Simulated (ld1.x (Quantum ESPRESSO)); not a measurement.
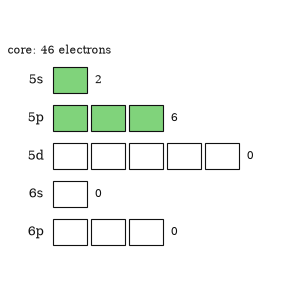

Figure 1. The valence shells of the reference configuration: a box for each of the 2l + 1 orbitals, shaded by the share of the shell that is filled, with the electron count at the right.

# Ba: pseudopotential generation (part 1 of 2)

Barium (Ba, Z = 56), core [Kr] 4d10, reference valence 5s2 5p6 5d0 6s0 6p0 (an ion of charge +2), valence charge 10. Computed at this level: TM potential, LDA (PZ), scalar-relativistic, made with ld1.x (Quantum ESPRESSO) 7.5.

**Input file**
```
 &input
   title='Ba', zed=56., rel=1, dft='PZ', iswitch=3,
   config='[Xe] 5d0 6s0 6p0',
   nld=3, rlderiv=3.75, eminld=-5.0, emaxld=5.0, deld=0.02
 /
 &inputp
   pseudotype=2, tm=.true., lloc=2,
   nlcc=.false.,
   file_pseudopw='Ba.UPF', file_wfcaegen='ae.wfc', file_wfcncgen='nc.wfc', file_beta='beta', file_chi='chi'
 /
3
5S  1  0   2.00   0.00  2.38  2.38  0.0
5P  2  1   6.00   0.00  2.95  2.95  0.0
5D  3  2   0.00   0.00  3.45  3.45  0.0
 &test
   configts(1)='5s2 5p6 5d0 6s0 6p0'
 /
```

**Input of the test run**
```
 &input
   title='Ba', zed=56., rel=1, dft='PZ', iswitch=2,
   config='[Xe] 5d0 6s0 6p0'
 /
 &test
   file_pseudo='Ba.UPF', nconf=10,
   configts(1)='5s2 5p6 5d0 6s0 6p0',
   configts(2)='5s2 5p6 5d0 6s2 6p0',
   configts(3)='5s2 5p6 5d0 6s1 6p0',
   configts(4)='5s2 5p6 5d0 6s1.5 6p0',
   configts(5)='5s2 5p6 5d0 6s1 6p1',
   configts(6)='5s2 5p6 5d0.5 6s1.5 6p0',
   configts(7)='5s2 5p6 5d0 6s0 6p1',
   configts(8)='5s1 5p6 5d0 6s2 6p0',
   configts(9)='5s2 5p6 5d0 6s1 6p0', lsdts(9)=1,
   configts(10)='5s2 5p6 5d0 6s1.5 6p0', lsdts(10)=1
 /
```

Hardware: 1 CPU thread, shared host.

Run as:
```bash
ld1.x < Ba.in > Ba.out
```

**Log**
```
     Program LD1 v.7.5
     --------------------------- All-electron run ----------------------------

     Ba
     scalar relativistic calculation

     atomic number is 56.00
     dft =PZ   lsd =0 sic =0 latt =0  beta=0.20 tr2=1.0E-14
     Exchange-correlation= PZ
                           (   1   1   0   0   0   0   0)
     mesh =1251 r(mesh) =  99.44933 a.u. xmin = -7.00 dx = 0.01250
     1 Ry =  13.60569312 eV, c = 137.03599908

     n l     nl                  e(Ry)          e(Ha)          e(eV)
     1 0     1S 1( 2.00)     -2736.6159     -1368.3080    -37233.5568
     2 0     2S 1( 2.00)      -433.4112      -216.7056     -5896.8592
     2 1     2P 1( 6.00)      -388.9429      -194.4714     -5291.8375
     3 0     3S 1( 2.00)       -92.1851       -46.0926     -1254.2423
     3 1     3P 1( 6.00)       -77.9277       -38.9639     -1060.2607
     4 0     4S 1( 2.00)       -18.8063        -9.4031      -255.8724
     4 1     4P 1( 6.00)       -14.2019        -7.1010      -193.2273
     3 2     3D 1(10.00)       -57.1640       -28.5820      -777.7564
     5 0     5S 1( 2.00)        -3.3973        -1.6986       -46.2225
     5 1     5P 1( 6.00)        -2.2839        -1.1419       -31.0734
     4 2     4D 1(10.00)        -7.5151        -3.7576      -102.2482
     5 2     5D 1( 0.00)        -0.9575        -0.4787       -13.0268
     6 0     6S 1( 0.00)        -0.9085        -0.4542       -12.3605
     6 1     6P 1( 0.00)        -0.6522        -0.3261        -8.8737

     final scf error:  4.5E-15 reached in  22 iterations

     Etot =  -16257.469048 Ry,   -8128.734524 Ha, -221194.134827 eV

     Ekin =   17158.894868 Ry,    8579.447434 Ha,  233458.657901 eV
     Encl =  -39300.995945 Ry,  -19650.497972 Ha, -534717.290255 eV
     Eh   =    6266.393107 Ry,    3133.196554 Ha,   85258.621607 eV
     Exc  =    -381.761078 Ry,    -190.880539 Ha,   -5194.124080 eV

     normalization and overlap integrals

     s(1S/1S) =  1.000000  <r> =   0.0256  <r2> =    0.0009  r(max) =   0.0164
     s(2S/2S) =  1.000000  <r> =   0.1098  <r2> =    0.0142  r(max) =   0.0930
     s(2P/2P) =  1.000000  <r> =   0.0962  <r2> =    0.0113  r(max) =   0.0742
     s(3S/3S) =  1.000000  <r> =   0.2924  <r2> =    0.0977  r(max) =   0.2657
     s(3P/3P) =  1.000000  <r> =   0.2903  <r2> =    0.0977  r(max) =   0.2624
     s(4S/4S) =  1.000000  <r> =   0.6742  <r2> =    0.5131  r(max) =   0.6217
     s(4P/4P) =  1.000000  <r> =   0.7159  <r2> =    0.5832  r(max) =   0.6535
     s(3D/3D) =  1.000000  <r> =   0.2667  <r2> =    0.0840  r(max) =   0.2148
     s(5S/5S) =  1.000000  <r> =   1.6284  <r2> =    2.9794  r(max) =   1.4728
     s(5P/5P) =  1.000000  <r> =   1.8928  <r2> =    4.0511  r(max) =   1.6689
     s(4D/4D) =  1.000000  <r> =   0.8008  <r2> =    0.7453  r(max) =   0.6957
     s(5D/5D) =  1.000000  <r> =   2.7788  <r2> =    8.8731  r(max) =   2.3098
     s(6S/6S) =  1.000000  <r> =   3.8604  <r2> =   16.6359  r(max) =   3.5330
     s(6P/6P) =  1.000000  <r> =   4.6626  <r2> =   24.3692  r(max) =   4.2616

     ------------------------ End of All-electron run ------------------------

     --------------------- Generating NC pseudopotential ---------------------

      Generating local pot.: lloc=2, matching radius rcloc =   3.4500

      Wfc   5S  rcut= 2.398  Using Troullier-Martins method

      Wfc   5P  rcut= 2.929  Using Troullier-Martins method

     ------------------- End of pseudopotential generation -------------------

     --------------------------- All-electron run ----------------------------

     Ba
     scalar relativistic calculation

     atomic number is 56.00
     dft =PZ   lsd =0 sic =0 latt =0  beta=0.20 tr2=1.0E-14
     Exchange-correlation= PZ
                           (   1   1   0   0   0   0   0)
     mesh =1251 r(mesh) =  99.44933 a.u. xmin = -7.00 dx = 0.01250
     1 Ry =  13.60569312 eV, c = 137.03599908

     n l     nl                  e(Ry)          e(Ha)          e(eV)
     1 0     1S 1( 2.00)     -2736.6159     -1368.3080    -37233.5568
     2 0     2S 1( 2.00)      -433.4112      -216.7056     -5896.8592
     2 1     2P 1( 6.00)      -388.9429      -194.4714     -5291.8375
     3 0     3S 1( 2.00)       -92.1851       -46.0926     -1254.2423
     3 1     3P 1( 6.00)       -77.9277       -38.9639     -1060.2607
     4 0     4S 1( 2.00)       -18.8063        -9.4031      -255.8724
     4 1     4P 1( 6.00)       -14.2019        -7.1010      -193.2273
     3 2     3D 1(10.00)       -57.1640       -28.5820      -777.7564
     5 0     5S 1( 2.00)        -3.3973        -1.6986       -46.2225
     5 1     5P 1( 6.00)        -2.2839        -1.1419       -31.0734
     4 2     4D 1(10.00)        -7.5151        -3.7576      -102.2482
     5 2     5D 1( 0.00)        -0.9575        -0.4787       -13.0268
     6 0     6S 1( 0.00)        -0.9085        -0.4542       -12.3605
     6 1     6P 1( 0.00)        -0.6522        -0.3261        -8.8737

     final scf error:  4.5E-15 reached in  22 iterations

     Etot =  -16257.469048 Ry,   -8128.734524 Ha, -221194.134827 eV

     Ekin =   17158.894868 Ry,    8579.447434 Ha,  233458.657901 eV
     Encl =  -39300.995945 Ry,  -19650.497972 Ha, -534717.290255 eV
     Eh   =    6266.393107 Ry,    3133.196554 Ha,   85258.621607 eV
     Exc  =    -381.761078 Ry,    -190.880539 Ha,   -5194.124080 eV

     normalization and overlap integrals

     s(1S/1S) =  1.000000  <r> =   0.0256  <r2> =    0.0009  r(max) =   0.0164
     s(2S/2S) =  1.000000  <r> =   0.1098  <r2> =    0.0142  r(max) =   0.0930
     s(2P/2P) =  1.000000  <r> =   0.0962  <r2> =    0.0113  r(max) =   0.0742
     s(3S/3S) =  1.000000  <r> =   0.2924  <r2> =    0.0977  r(max) =   0.2657
     s(3P/3P) =  1.000000  <r> =   0.2903  <r2> =    0.0977  r(max) =   0.2624
     s(4S/4S) =  1.000000  <r> =   0.6742  <r2> =    0.5131  r(max) =   0.6217
     s(4P/4P) =  1.000000  <r> =   0.7159  <r2> =    0.5832  r(max) =   0.6535
     s(3D/3D) =  1.000000  <r> =   0.2667  <r2> =    0.0840  r(max) =   0.2148
     s(5S/5S) =  1.000000  <r> =   1.6284  <r2> =    2.9794  r(max) =   1.4728
     s(5P/5P) =  1.000000  <r> =   1.8928  <r2> =    4.0511  r(max) =   1.6689
     s(4D/4D) =  1.000000  <r> =   0.8008  <r2> =    0.7453  r(max) =   0.6957
     s(5D/5D) =  1.000000  <r> =   2.7788  <r2> =    8.8731  r(max) =   2.3098
     s(6S/6S) =  1.000000  <r> =   3.8604  <r2> =   16.6359  r(max) =   3.5330
     s(6P/6P) =  1.000000  <r> =   4.6626  <r2> =   24.3692  r(max) =   4.2616

     ------------------------ End of All-electron run ------------------------

     Computing logarithmic derivative in   3.73750

       Warning: n=2, l=0 expected 1 nodes, found 2
       Setting wfc to zero for this iteration
       (This warning will only be printed once per wavefunction)

     Computing logarithmic derivative in   3.73750
     Computing the partial wave expansion
     R is outside the sphere for l=    0 j= 0.00
     R is outside the sphere for l=    1 j= 0.00
       no projector for channel:   2

     ---------------------- Testing the pseudopotential ----------------------

     Ba
     scalar relativistic calculation

     atomic number is 56.00   valence charge is 10.00
     dft =PZ   lsd =0 sic =0 latt =0  beta=0.20 tr2=1.0E-14
     mesh =1251 r(mesh) =  99.44933 xmin = -7.00 dx = 0.01250

     n l     nl             e AE (Ry)        e PS (Ry)    De AE-PS (Ry)
     1 0     5S   1( 2.00)       -3.39729       -3.39729        0.00000
     2 1     5P   1( 6.00)       -2.28386       -2.28386        0.00000
     3 2     5D   1( 0.00)       -0.95745       -0.95745        0.00000
     2 0     6S   1( 0.00)       -0.90848       -0.90848        0.00000
     3 1     6P   1( 0.00)       -0.65221       -0.66551        0.01330  !

     eps = 8.8E-15  iter =  5

     Etot =  -16257.469048 Ry,   -8128.734524 Ha, -221194.134827 eV
     Etotps =   -50.339303 Ry,     -25.169652 Ha,    -684.901112 eV

     Ekin =      11.283117 Ry,       5.641558 Ha,     153.514624 eV
     Encl =     -85.874109 Ry,     -42.937055 Ha,   -1168.376781 eV
     Ehrt =      31.785564 Ry,      15.892782 Ha,     432.464624 eV
     Ecxc =      -6.338713 Ry,      -3.169357 Ha,     -86.242587 eV
     Epseu=      -1.195161 Ry,      -0.597580 Ha,     -16.260993 eV

     ---------------------- End of pseudopotential test ----------------------
```

**Output of the test run (extracts)**
```
     ---------------------- Testing the pseudopotential ----------------------

     Ba
     scalar relativistic calculation

     atomic number is 56.00   valence charge is 10.00
     dft =PZ   lsd =0 sic =0 latt =0  beta=0.20 tr2=1.0E-14
     mesh =1251 r(mesh) =  99.44933 xmin = -7.00 dx = 0.01250

     n l     nl             e AE (Ry)        e PS (Ry)    De AE-PS (Ry)
     1 0     5S   1( 2.00)       -3.39729       -3.39729        0.00000
     2 1     5P   1( 6.00)       -2.28386       -2.28386        0.00000
     3 2     5D   1( 0.00)       -0.95745       -0.95745        0.00000
     2 0     6S   1( 0.00)       -0.90848       -0.90848        0.00000
     3 1     6P   1( 0.00)       -0.65221       -0.66551        0.01330  !

     eps = 9.3E-15  iter =  5

     Etot =  -16257.469048 Ry,   -8128.734524 Ha, -221194.134827 eV
     Etotps =   -50.339303 Ry,     -25.169652 Ha,    -684.901115 eV

     Ekin =      11.283117 Ry,       5.641558 Ha,     153.514621 eV
     Encl =     -85.874109 Ry,     -42.937055 Ha,   -1168.376780 eV
     Ehrt =      31.785564 Ry,      15.892782 Ha,     432.464624 eV
     Ecxc =      -6.338713 Ry,      -3.169357 Ha,     -86.242587 eV
     Epseu=      -1.195161 Ry,      -0.597580 Ha,     -16.260993 eV

     ---------------------- End of pseudopotential test ----------------------

     ---------------------- Testing the pseudopotential ----------------------

     Ba
     scalar relativistic calculation

     atomic number is 56.00   valence charge is 10.00
     dft =PZ   lsd =0 sic =0 latt =0  beta=0.20 tr2=1.0E-14
     mesh =1251 r(mesh) =  99.44933 xmin = -7.00 dx = 0.01250

     n l     nl             e AE (Ry)        e PS (Ry)    De AE-PS (Ry)
     1 0     5S   1( 2.00)       -2.48421       -3.58853        1.10432  !
     2 1     5P   1( 6.00)       -1.38199       -1.57956        0.19756  !
     3 2     5D   1( 0.00)       -0.15712       -0.04713       -0.10998  !
     2 0     6S   1( 2.00)       -0.24631       -0.24631        0.00000
     3 1     6P   1( 0.00)       -0.09414       -0.09414        0.00000

     eps = 8.7E-17  iter = 19

     Etot =  -16258.623962 Ry,   -8129.311981 Ha, -221209.848224 eV
     Etotps =   -17.147045 Ry,      -8.573523 Ha,    -233.297438 eV
     dEtot_ae =      -1.154913 Ry
     dEtot_ps =      33.192258 Ry,   Delta E=     -34.347171 Ry

     Ekin =     -17.147045 Ry,      -8.573523 Ha,    -233.297438 eV
     Encl =       0.000000 Ry,       0.000000 Ha,       0.000000 eV
     Ehrt =       0.000000 Ry,       0.000000 Ha,       0.000000 eV
     Ecxc =       0.000000 Ry,       0.000000 Ha,       0.000000 eV

     ---------------------- End of pseudopotential test ----------------------

     ---------------------- Testing the pseudopotential ----------------------

     Ba
     scalar relativistic calculation

     atomic number is 56.00   valence charge is 10.00
     dft =PZ   lsd =0 sic =0 latt =0  beta=0.20 tr2=1.0E-14
     mesh =1251 r(mesh) =  99.44933 xmin = -7.00 dx = 0.01250

     n l     nl             e AE (Ry)        e PS (Ry)    De AE-PS (Ry)
     1 0     5S   1( 2.00)       -2.90622       -3.39729        0.49107  !
     2 1     5P   1( 6.00)       -1.80023       -2.28386        0.48362  !
     3 2     5D   1( 0.00)       -0.53371       -0.69383        0.16011  !
     2 0     6S   1( 1.00)       -0.57513       -0.57513        0.00000
     3 1     6P   1( 0.00)       -0.37643       -0.31424       -0.06219  !

     eps = 5.5E-16  iter = 14

     Etot =  -16258.216570 Ry,   -8129.108285 Ha, -221204.305376 eV
     Etotps =   -50.914437 Ry,     -25.457218 Ha,    -692.726199 eV
     dEtot_ae =      -0.747522 Ry
     dEtot_ps =      -0.575133 Ry,   Delta E=      -0.172388 Ry

     Ekin =      10.707984 Ry,       5.353992 Ha,     145.689545 eV
     Encl =     -85.874110 Ry,     -42.937055 Ha,   -1168.376794 eV
     Ehrt =      31.785564 Ry,      15.892782 Ha,     432.464632 eV
     Ecxc =      -6.338713 Ry,      -3.169357 Ha,     -86.242589 eV
     Epseu=      -1.195161 Ry,      -0.597581 Ha,     -16.260995 eV

     ---------------------- End of pseudopotential test ----------------------

     ---------------------- Testing the pseudopotential ----------------------

     Ba
     scalar relativistic calculation

     atomic number is 56.00   valence charge is 10.00
     dft =PZ   lsd =0 sic =0 latt =0  beta=0.20 tr2=1.0E-14
     mesh =1251 r(mesh) =  99.44933 xmin = -7.00 dx = 0.01250

     n l     nl             e AE (Ry)        e PS (Ry)    De AE-PS (Ry)
     1 0     5S   1( 2.00)       -2.68532       -3.39729        0.71197  !
     2 1     5P   1( 6.00)       -1.58160       -2.28386        0.70226  !
     3 2     5D   1( 0.00)       -0.33736       -0.35767        0.02031  !
     2 0     6S   1( 1.50)       -0.40577       -0.40577        0.00000
     3 1     6P   1( 0.00)       -0.22997       -0.29896        0.06899  !

     eps = 5.9E-16  iter = 14

     Etot =  -16258.461450 Ry,   -8129.230725 Ha, -221207.637135 eV
     Etotps =   -50.947965 Ry,     -25.473983 Ha,    -693.182379 eV
     dEtot_ae =      -0.992401 Ry
     dEtot_ps =      -0.608662 Ry,   Delta E=      -0.383740 Ry

     Ekin =      10.674455 Ry,       5.337228 Ha,     145.233365 eV
     Encl =     -85.874110 Ry,     -42.937055 Ha,   -1168.376793 eV
     Ehrt =      31.785564 Ry,      15.892782 Ha,     432.464632 eV
     Ecxc =      -6.338713 Ry,      -3.169357 Ha,     -86.242589 eV
     Epseu=      -1.195161 Ry,      -0.597581 Ha,     -16.260995 eV

     ---------------------- End of pseudopotential test ----------------------

     ---------------------- Testing the pseudopotential ----------------------

     Ba
     scalar relativistic calculation

     atomic number is 56.00   valence charge is 10.00
     dft =PZ   lsd =0 sic =0 latt =0  beta=0.20 tr2=1.0E-14
     mesh =1251 r(mesh) =  99.44933 xmin = -7.00 dx = 0.01250

     n l     nl             e AE (Ry)        e PS (Ry)    De AE-PS (Ry)
     1 0     5S   1( 2.00)       -2.56927       -3.15436        0.58509  !
     2 1     5P   1( 6.00)       -1.46476       -2.04313        0.57837  !
     3 2     5D   1( 0.00)       -0.21902       -0.25215        0.03313  !
     2 0     6S   1( 1.00)       -0.29135       -0.29135        0.00000
     3 1     6P   1( 1.00)       -0.13089       -0.23709        0.10619  !

     eps = 9.6E-15  iter = 47

     Etot =  -16258.467914 Ry,   -8129.233957 Ha, -221207.725084 eV
     Etotps =   -50.933038 Ry,     -25.466519 Ha,    -692.979280 eV
     dEtot_ae =      -0.998866 Ry
     dEtot_ps =      -0.593734 Ry,   Delta E=      -0.405131 Ry

     Ekin =      11.217967 Ry,       5.608983 Ha,     152.628210 eV
     Encl =     -88.314533 Ry,     -44.157266 Ha,   -1201.580432 eV
     Ehrt =      33.818697 Ry,      16.909348 Ha,     460.126810 eV
     Ecxc =      -6.463286 Ry,      -3.231643 Ha,     -87.937484 eV
     Epseu=      -1.191882 Ry,      -0.595941 Ha,     -16.216384 eV

     ---------------------- End of pseudopotential test ----------------------

     ---------------------- Testing the pseudopotential ----------------------

     Ba
     scalar relativistic calculation

     atomic number is 56.00   valence charge is 10.00
     dft =PZ   lsd =0 sic =0 latt =0  beta=0.20 tr2=1.0E-14
     mesh =1251 r(mesh) =  99.44933 xmin = -7.00 dx = 0.01250

     n l     nl             e AE (Ry)        e PS (Ry)    De AE-PS (Ry)
     1 0     5S   1( 2.00)       -2.43452       -3.20299        0.76848  !
     2 1     5P   1( 6.00)       -1.33594       -1.48122        0.14528  !
     3 2     5D   1( 0.50)       -0.13006       -0.00000       -0.13006  !
     2 0     6S   1( 1.50)       -0.22980       -0.22980        0.00000
     3 1     6P   1( 0.00)       -0.08530       -0.08530        0.00000

     eps = 8.2E-15  iter = 43

     Etot =  -16258.576691 Ry,   -8129.288346 Ha, -221209.205081 eV
     Etotps =   -15.665237 Ry,      -7.832618 Ha,    -213.136406 eV
     dEtot_ae =      -1.107643 Ry
     dEtot_ps =      34.674067 Ry,   Delta E=     -35.781710 Ry

     Ekin =     -12.513572 Ry,      -6.256786 Ha,    -170.255819 eV
     Encl =      -3.112785 Ry,      -1.556393 Ha,     -42.351604 eV
     Ehrt =       0.055546 Ry,       0.027773 Ha,       0.755744 eV
     Ecxc =      -0.094426 Ry,      -0.047213 Ha,      -1.284728 eV

     ---------------------- End of pseudopotential test ----------------------

     ---------------------- Testing the pseudopotential ----------------------

     Ba
     scalar relativistic calculation

     atomic number is 56.00   valence charge is 10.00
     dft =PZ   lsd =0 sic =0 latt =0  beta=0.20 tr2=1.0E-14
     mesh =1251 r(mesh) =  99.44933 xmin = -7.00 dx = 0.01250

     n l     nl             e AE (Ry)        e PS (Ry)    De AE-PS (Ry)
     1 0     5S   1( 2.00)       -2.98541       -2.97533       -0.01008  !
     2 1     5P   1( 6.00)       -1.87646       -1.86752       -0.00894  !
     3 2     5D   1( 0.00)       -0.59131       -0.58568       -0.00563  !
     2 0     6S   1( 0.00)       -0.61677       -0.61677        0.00000
     3 1     6P   1( 1.00)       -0.41663       -0.42019        0.00356

     eps = 7.2E-16  iter = 12

     Etot =  -16258.017579 Ry,   -8129.008789 Ha, -221201.597967 eV
     Etotps =   -50.894780 Ry,     -25.447390 Ha,    -692.458754 eV
     dEtot_ae =      -0.548531 Ry
     dEtot_ps =      -0.555476 Ry,   Delta E=       0.006946 Ry

     Ekin =      11.650518 Ry,       5.825259 Ha,     158.513375 eV
     Encl =     -90.121450 Ry,     -45.060725 Ha,   -1226.164797 eV
     Ehrt =      35.331284 Ry,      17.665642 Ha,     480.706603 eV
     Ecxc =      -6.566309 Ry,      -3.283154 Ha,     -89.339181 eV
     Epseu=      -1.188823 Ry,      -0.594411 Ha,     -16.174754 eV

     ---------------------- End of pseudopotential test ----------------------
```

(Continued in part 2.) Outcome of the run: generated, with a ghost state; ld1.x warns of wrong node counts.

Run time: the run behind this took 3.2 s (wall time) on one thread (processor not recorded).
